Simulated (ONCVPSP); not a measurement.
## Run report: Rn, pseudopotential generation

System: radon (Rn, Z = 86), core [Kr] 4d10 4f14, reference valence 5s2 5p6 5d10 6s2 6p6, valence charge 26.
Method: ONCV potential, BLYP, scalar-relativistic, made with ONCVPSP 4.0.1.

## Results in brief

- outcome: generated
- cutoffs needed: 49 Ha and 59 Ha (the cutoffs at which the residual kinetic energy of the hardest occupied pseudo-wave falls to 1 and 0.1 mHa per electron)
- ghost test: no bound ghost flagged; no localised positive-energy state flagged
- largest excitation error: -55 meV (all-electron minus pseudo) for 5s2 5p6 5d10 6s2 6p2, out of 4 test configurations
- rms error of d²Exc/dni dnj: 5.23 mHa without and 0.90 mHa with the model core
- range over which the phases arctan(r R′/R) at the test radius agree within 0.05 rad (a looser test near the poles than one of phase shifts): s: over the whole range computed; p: over the whole range computed; d: up to about 2.0 Ha; f: not judged, local potential alone
- hardware: 1 CPU thread, shared host
- wall time: 5.6 s

## Input file
```
# ATOM AND REFERENCE CONFIGURATION
# atsym  z   nc   nv     iexc    psfile
  Rn 86.00   10    5  -106131      upf
#
#   n    l    f
    1    0    2.00
    2    0    2.00
    2    1    6.00
    3    0    2.00
    3    1    6.00
    3    2   10.00
    4    0    2.00
    4    1    6.00
    4    2   10.00
    4    3   14.00
    5    0    2.00
    5    1    6.00
    5    2   10.00
    6    0    2.00
    6    1    6.00
#
# PSEUDOPOTENTIAL AND OPTIMIZATION
# lmax
    2
#
#   l,   rc,      ep,       ncon, nbas, qcut
    0    1.40    0.00    3    6   12.70
    1    1.40    0.00    4    9   13.40
    2    1.60    0.00    4    9    9.30
#
# LOCAL POTENTIAL
# lloc, lpopt,  rc(5),   dvloc0
    4    5    1.20    2.00
#
# VANDERBILT-KLEINMAN-BYLANDER PROJECTORs
# l, nproj, debl
    0    2    3.10
    1    2    3.00
    2    1    3.50
#
# MODEL CORE CHARGE
# icmod, fcfact, rcfact
    3    1.50    1.60
#
# LOG DERIVATIVE ANALYSIS
# epsh1, epsh2, depsh
   -9.00    5.00    0.04
#
# OUTPUT GRID
# rlmax, drl
    6.00    0.01
#
# TEST CONFIGURATIONS
# ncnf
    4
# nvcnf
#   n    l    f
    5
    5    0    2.00
    5    1    6.00
    5    2   10.00
    6    0    2.00
    6    1    5.00
#
    5
    5    0    2.00
    5    1    6.00
    5    2   10.00
    6    0    2.00
    6    1    4.00
#
    5
    5    0    2.00
    5    1    6.00
    5    2   10.00
    6    0    2.00
    6    1    3.00
#
    5
    5    0    2.00
    5    1    6.00
    5    2   10.00
    6    0    2.00
    6    1    2.00
#
```

Launched with:
```bash
oncvpsp.x < Rn.dat > Rn.out
```

## Output (extracts)
```
ONCVPSP  (Optimized Norm-Conservinng Vanderbilt PSeudopotential)
scalar-relativistic version 4.0.1

#   n    l    f        energy (Ha)
    1    0    2.00    -3.6257418E+03
    2    0    2.00    -6.6022443E+02
    2    1    6.00    -5.5959159E+02
    3    0    2.00    -1.6190600E+02
    3    1    6.00    -1.3346633E+02
    3    2   10.00    -1.0628413E+02
    4    0    2.00    -3.8582845E+01
    4    1    6.00    -2.9276243E+01
    4    2   10.00    -1.9073748E+01
    4    3   14.00    -7.9530103E+00
    5    0    2.00    -7.4040504E+00
    5    1    6.00    -4.6870935E+00
    5    2   10.00    -1.6919881E+00
    6    0    2.00    -7.9939307E-01
    6    1    6.00    -2.7714151E-01

Reference configufation results
  iterations    23
  all-electron total energy (Ha)   -2.35577356D+04

Begin loop to  construct optimized pseudo wave functions
and semi-local pseudopoentials for all angular momenta

Calculating optimized projector #   1

 for l=   0

    Fraction of norm inside rc  0.986191
    Optimizing pswf for qcut=  12.71 a_B^-1,  ecut=  80.72 Ha
    Residual kinetic energy error=  2.97D-08 Ha

    Energy error per electron        Cutoff
         Ha          eV             Ha
         0.01000     0.27211       30.28
         0.00100     0.02721       37.77
         0.00010     0.00272       43.42
         0.00001     0.00027       48.33

Calculating optimized projector #   2

 for l=   0

    Fraction of norm inside rc  0.209694
    Optimizing pswf for qcut=  12.71 a_B^-1,  ecut=  80.72 Ha
    Residual kinetic energy error=  2.40D-09 Ha

    Energy error per electron        Cutoff
         Ha          eV             Ha
         0.01000     0.27211       32.28
         0.00100     0.02721       41.98
         0.00010     0.00272       50.03
         0.00001     0.00027       56.47

Calculating optimized projector #   1

 for l=   1

    Fraction of norm inside rc  0.954486
    Optimizing pswf for qcut=  13.39 a_B^-1,  ecut=  89.67 Ha
    Residual kinetic energy error=  1.03D-08 Ha

    Energy error per electron        Cutoff
         Ha          eV             Ha
         0.01000     0.27211       37.06
         0.00100     0.02721       49.35
         0.00010     0.00272       59.08
         0.00001     0.00027       67.00

Calculating optimized projector #   2

 for l=   1

    Fraction of norm inside rc  0.075087
    Optimizing pswf for qcut=  13.39 a_B^-1,  ecut=  89.67 Ha
    Residual kinetic energy error=  1.98D-09 Ha

    Energy error per electron        Cutoff
         Ha          eV             Ha
         0.01000     0.27211       27.50
         0.00100     0.02721       45.31
         0.00010     0.00272       57.14
         0.00001     0.00027       66.30

Calculating optimized projector #   1

 for l=   2

    Fraction of norm inside rc  0.902702
    Optimizing pswf for qcut=   9.31 a_B^-1,  ecut=  43.33 Ha
    Residual kinetic energy error=  1.17D-06 Ha

    Energy error per electron        Cutoff
         Ha          eV             Ha
         0.01000     0.27211       25.71
         0.00100     0.02721       31.57
         0.00010     0.00272       36.25
         0.00001     0.00027       39.91

Construct Vanderbilt / Kleinmman-Bylander projectors

B matrix Hermiticity error, ll=   0
   1   2    2.3631E-03

  Orthonormal projector coefficients  1.1974E+01 -1.4232E+00

B matrix Hermiticity error, ll=   1
   1   2    1.0179E-03

  Orthonormal projector coefficients  9.4756E+00 -3.4309E-01

Model core correction analysis
  based on d2Exc/dn_idn_j

d2excae - all-electron derivatives

   -3.141080D-02   -2.751327D-02   -1.885417D-02   -3.191885D-03
   -1.841245D-03
   -2.751330D-02   -2.711159D-02   -2.162024D-02   -4.099907D-03
   -1.942274D-03
   -1.885419D-02   -2.162026D-02   -2.170391D-02   -8.271814D-03
   -3.645992D-03
   -3.191869D-03   -4.099842D-03   -8.271687D-03   -1.970738D-02
   -1.486363D-02
   -1.841258D-03   -1.942263D-03   -3.645920D-03   -1.486353D-02
   -1.667672D-02

d2excps - pseudofunction derivatives with no core correction

   -5.160226D-02   -3.648397D-02   -2.236566D-02   -6.487333D-03
   -2.986771D-03
   -3.648520D-02   -3.312021D-02   -2.477836D-02   -5.509195D-03
   -2.618982D-03
   -2.236616D-02   -2.477845D-02   -2.376353D-02   -8.787212D-03
   -3.943936D-03
   -6.487764D-03   -5.509167D-03   -8.787082D-03   -2.027255D-02
   -1.505032D-02
   -2.986982D-03   -2.618998D-03   -3.943866D-03   -1.505022D-02
   -1.676094D-02

rms 2nd derivative error    5.230534E-03

rmatch, rhocmatch    0.6453   43.7710

Teter function model core charge with specified parameters

d2excps - pseudofunction derivatives with core correction

   -3.491966D-02   -2.871883D-02   -1.918456D-02   -4.202115D-03
   -2.164762D-03
   -2.871889D-02   -2.809221D-02   -2.214823D-02   -4.596714D-03
   -2.179098D-03
   -1.918460D-02   -2.214825D-02   -2.201460D-02   -8.466453D-03
   -3.769877D-03
   -4.202138D-03   -4.596660D-03   -8.466327D-03   -1.982983D-02
   -1.490926D-02
   -2.164789D-03   -2.179092D-03   -3.769805D-03   -1.490916D-02
   -1.669935D-02

rms 2nd derivative error    8.952194E-04

Pseudoatom total energy -290.723774

Diagnostic tests using Vanderbilt-Kleinman-Bylander pseudopotentials
  1 or more projectors used as specified by nproj input data

   l    rcore       rmatch      e in        delta e   norm test  slope test

   0   1.4043896   1.4470299  -7.4040504  -0.0000429   1.0008233   1.0007699
   0   1.4043896   1.4470299  -0.7993931  -0.0000087   1.0000020   1.0000321

   1   1.4043896   1.4470299  -4.6870935  -0.0000305   1.0004428   1.0004317
   1   1.4043896   1.4470299  -0.2771415   0.0000128   1.0000568   1.0000674

   2   1.6019287   1.6505667  -1.6919881  -0.0000068   0.9999910   1.0000076

 Testing for bound ghosts
   n   l    E NL Schr. Eq   E Basis Diag.   E Cutoff

   1   0       -7.404093       -7.404090     66.05
   2   0       -0.799402       -0.790155     66.05

   2   1       -4.687124       -4.687123    201.66
   3   1       -0.277129       -0.218904    201.66

   3   2       -1.691995       -1.691988    134.93

 Testing for highly-localized positive-energy ghosts
       l    <radius>/rc     E Basis Diag.   E Cutoff

Test configuration 0

   n   l     f        eae           eps        diff
   1   0  2.0000-3625.74175935
   2   0  2.0000 -660.22443216
   2   1  6.0000 -559.59159206
   3   0  2.0000 -161.90599790
   3   1  6.0000 -133.46632808
   3   2 10.0000 -106.28412649
   4   0  2.0000  -38.58284482
   4   1  6.0000  -29.27624295
   4   2 10.0000  -19.07374785
   4   3 14.0000   -7.95301026
   5   0  2.0000   -7.40405036   -7.40409330   -4.29D-05
   5   1  6.0000   -4.68709349   -4.68712397   -3.05D-05
   5   2 10.0000   -1.69198811   -1.69199494   -6.83D-06
   6   0  2.0000   -0.79939307   -0.79940178   -8.71D-06
   6   1  6.0000   -0.27714151   -0.27712867    1.28D-05

    Total energies and differences
      AE_ref= -2.35577356D+04  AE_tst= -2.35577356D+04  dif=  0.00D+00
      PS_ref= -2.90723774D+02  PS_tst= -2.90723774D+02  dif= -2.27D-13
      PSP excitation error=  2.27D-13

Test configuration 1

   n   l     f        eae           eps        diff
   1   0  2.0000-3626.09044305
   2   0  2.0000 -660.57200584
   2   1  6.0000 -559.93925311
   3   0  2.0000 -162.25307174
   3   1  6.0000 -133.81340584
   3   2 10.0000 -106.63119358
   4   0  2.0000  -38.92951901
   4   1  6.0000  -29.62286624
   4   2 10.0000  -19.42031041
   4   3 14.0000   -8.29951233
   5   0  2.0000   -7.74935189   -7.74963922   -2.87D-04
   5   1  6.0000   -5.03200299   -5.03212573   -1.23D-04
   5   2 10.0000   -2.03533626   -2.03533735   -1.10D-06
   6   0  2.0000   -1.12586624   -1.12588459   -1.84D-05
   6   1  5.0000   -0.57957430   -0.57956093    1.34D-05

    Total energies and differences
      AE_ref= -2.35577356D+04  AE_tst= -2.35573103D+04  dif=  4.25D-01
      PS_ref= -2.90723774D+02  PS_tst= -2.90298221D+02  dif=  4.26D-01
      PSP excitation error= -2.13D-04

Test configuration 2

   n   l     f        eae           eps        diff
   1   0  2.0000-3626.48294514
   2   0  2.0000 -660.96254960
   2   1  6.0000 -560.32994518
   3   0  2.0000 -162.64269559
   3   1  6.0000 -134.20303434
   3   2 10.0000 -107.02081228
   4   0  2.0000  -39.31837830
   4   1  6.0000  -30.01162585
   4   2 10.0000  -19.80895591
   4   3 14.0000   -8.68804544
   5   0  2.0000   -8.13561109   -8.13637625   -7.65D-04
   5   1  6.0000   -5.41748270   -5.41778421   -3.02D-04
   5   2 10.0000   -2.41802900   -2.41802363    5.37D-06
   6   0  2.0000   -1.48422119   -1.48427206   -5.09D-05
   6   1  4.0000   -0.91140318   -0.91139912    4.06D-06

    Total energies and differences
      AE_ref= -2.35577356D+04  AE_tst= -2.35565674D+04  dif=  1.17D+00
      PS_ref= -2.90723774D+02  PS_tst= -2.89554903D+02  dif=  1.17D+00
      PSP excitation error= -5.97D-04

Test configuration 3

   n   l     f        eae           eps        diff
   1   0  2.0000-3626.91261323
   2   0  2.0000 -661.38933085
   2   1  6.0000 -560.75694087
   3   0  2.0000 -163.06808254
   3   1  6.0000 -134.62842616
   3   2 10.0000 -107.44619803
   4   0  2.0000  -39.74258240
   4   1  6.0000  -30.43567417
   4   2 10.0000  -20.23282988
   4   3 14.0000   -9.11174869
   5   0  2.0000   -8.55581997   -8.55733287   -1.51D-03
   5   1  6.0000   -5.83645803   -5.83704145   -5.83D-04
   5   2 10.0000   -2.83286901   -2.83286230    6.72D-06
   6   0  2.0000   -1.86771853   -1.86783676   -1.18D-04
   6   1  3.0000   -1.26675909   -1.26678228   -2.32D-05

    Total energies and differences
      AE_ref= -2.35577356D+04  AE_tst= -2.35554807D+04  dif=  2.25D+00
      PS_ref= -2.90723774D+02  PS_tst= -2.88467597D+02  dif=  2.26D+00
      PSP excitation error= -1.18D-03

Test configuration 4

   n   l     f        eae           eps        diff
   1   0  2.0000-3627.37534359
   2   0  2.0000 -661.84818301
   2   1  6.0000 -561.21607765
   3   0  2.0000 -163.52501963
   3   1  6.0000 -135.08536793
   3   2 10.0000 -107.90314025
   4   0  2.0000  -40.19787299
   4   1  6.0000  -30.89074679
   4   2 10.0000  -20.68766241
   4   3 14.0000   -9.56634710
   5   0  2.0000   -9.00558241   -9.00814578   -2.56D-03
   5   1  6.0000   -6.28447309   -6.28545898   -9.86D-04
   5   2 10.0000   -3.27530538   -3.27531075   -5.36D-06
   6   0  2.0000   -2.27213374   -2.27236879   -2.35D-04
   6   1  2.0000   -1.64187801   -1.64195656   -7.86D-05

    Total energies and differences
      AE_ref= -2.35577356D+04  AE_tst= -2.35540286D+04  dif=  3.71D+00
      PS_ref= -2.90723774D+02  PS_tst= -2.87014753D+02  dif=  3.71D+00
      PSP excitation error= -2.01D-03
```

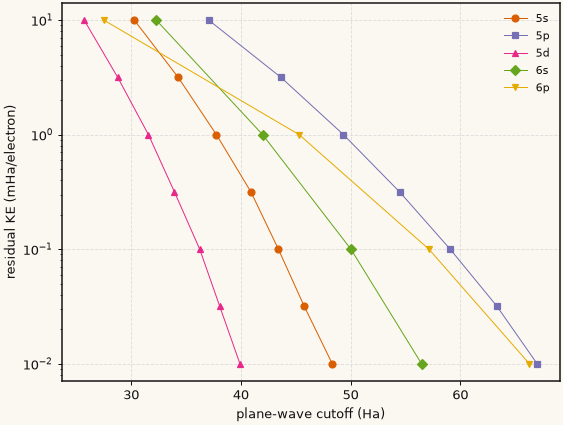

Figure 1. Residual kinetic energy of the pseudo-waves (the first of each channel, and further valence shells) beyond the plane-wave cutoff, as the generator prints it.

- Cutoffs for the occupied states: 49 Ha for 1 mHa and 59 Ha for 0.1 mHa per electron. The first is set by 5p.
- Cutoffs for 1 mHa per electron: 5p: 49 Ha; 6p: 45 Ha; 6s: 42 Ha; 5s: 38 Ha; 5d: 32 Ha.

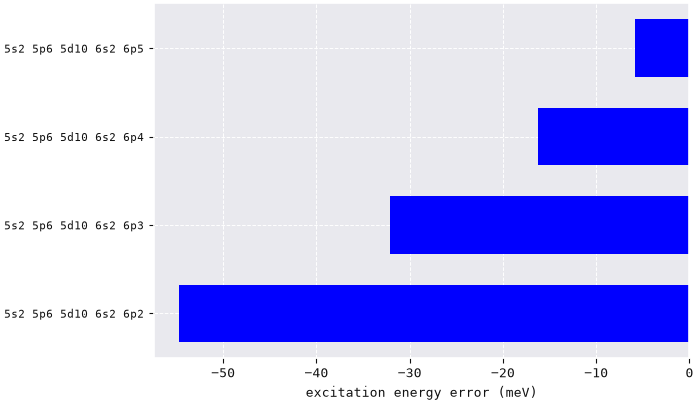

Figure 2. Errors, all-electron minus pseudo, of the energies of valence configurations relative to the unpolarised reference 5s2 5p6 5d10 6s2 6p6.

- Worst configuration: 5s2 5p6 5d10 6s2 6p2 (charge +4): the error is -55 meV on an all-electron energy of +100.87 eV relative to the reference, or 0.054 %.
- Errors in meV: 5s2 5p6 5d10 6s2 6p5: -5.8; 5s2 5p6 5d10 6s2 6p4: -16; 5s2 5p6 5d10 6s2 6p3: -32; 5s2 5p6 5d10 6s2 6p2: -55.

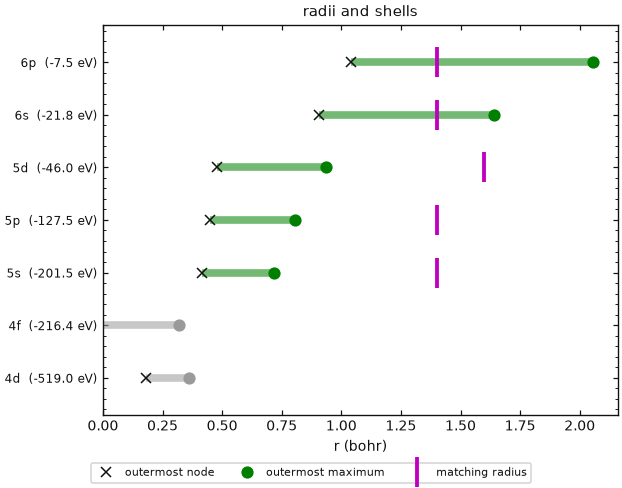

Figure 3. Outer shells of the all-electron reference atom: each bar runs from the outermost node (or the nucleus) to the outermost maximum of u(r); the tick is the radius chosen for the pseudo-wave. Shells without a tick have no pseudo-wave of their own. Levels, nodes and maxima are from ld1.x, scalar-relativistic.

- Radii against the shells: 5s: 1.40 bohr, outside the maximum; 5p: 1.40 bohr, outside the maximum; 5d: 1.60 bohr, outside the maximum; 6s: 1.40 bohr, between node and maximum; 6p: 1.40 bohr, between node and maximum.

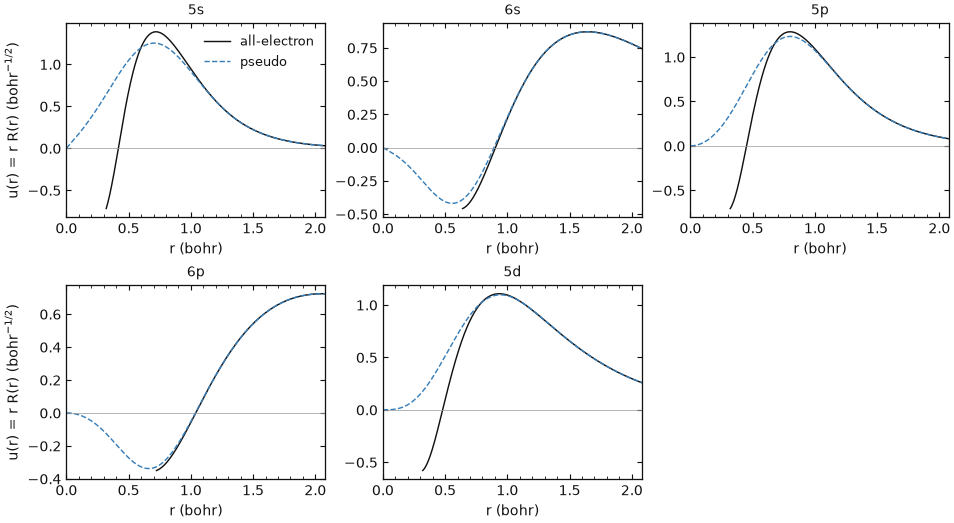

Figure 4. Pseudo-waves (dashed) against the all-electron radial functions (solid). The innermost oscillations of some all-electron curves aren't drawn. Reference configuration 5s2 5p6 5d10 6s2 6p6.

- Matching radii: 5s at 1.40 bohr; 6s at 1.40 bohr; 5p at 1.40 bohr; 6p at 1.40 bohr; 5d at 1.60 bohr. The curves merge smoothly, so the plot gives these only roughly.
- Nodes of the pseudo-waves: 5s has no node; 6s has a node at about 0.9 bohr; 5p has no node; 6p has a node at about 1.0 bohr; 5d has no node. A node in 6s and 6p is expected, since a lower shell of the same l is also in the valence and the two must stay orthogonal.

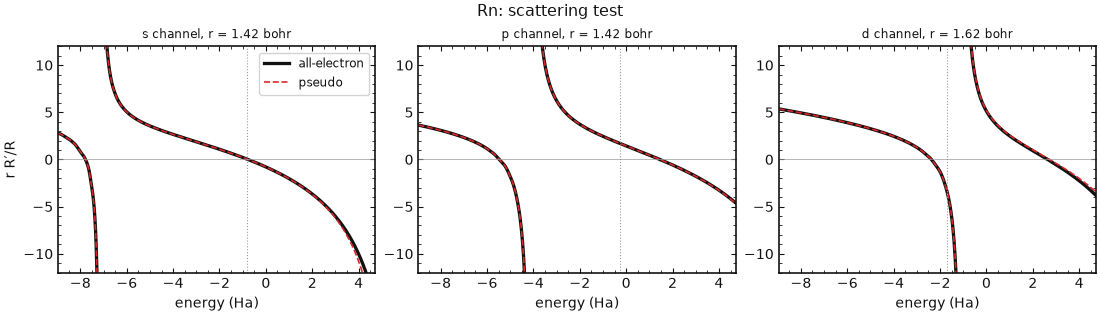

Figure 5. Logarithmic derivatives r R′/R at the test radius against energy, all-electron atom (solid) and pseudo-atom (dashed). Here R(r) is the radial function. The dotted line marks the reference energy of the channel. Not drawn: f: not judged.

- Zeros of the logarithmic derivative: s: all-electron -7.8 and -0.8 Ha, pseudo -7.8 and -0.8 Ha; p: all-electron -5.5 and 1.5 Ha, pseudo -5.5 and 1.5 Ha; d: all-electron -2.4 and 2.6 Ha, pseudo -2.4 and 2.7 Ha.
- Poles, where the radial function vanishes at the test radius: s: all-electron at -7.1 Ha, pseudo at -7.1 Ha; p: all-electron at -4.1 Ha, pseudo at -4.1 Ha; d: all-electron at -1.0 Ha, pseudo at -1.0 Ha.
- Ghost states: the plot shows none: pseudo and all-electron curves have the same branches in all channels drawn. The separate test gives: no bound ghost flagged; no localised positive-energy state flagged.
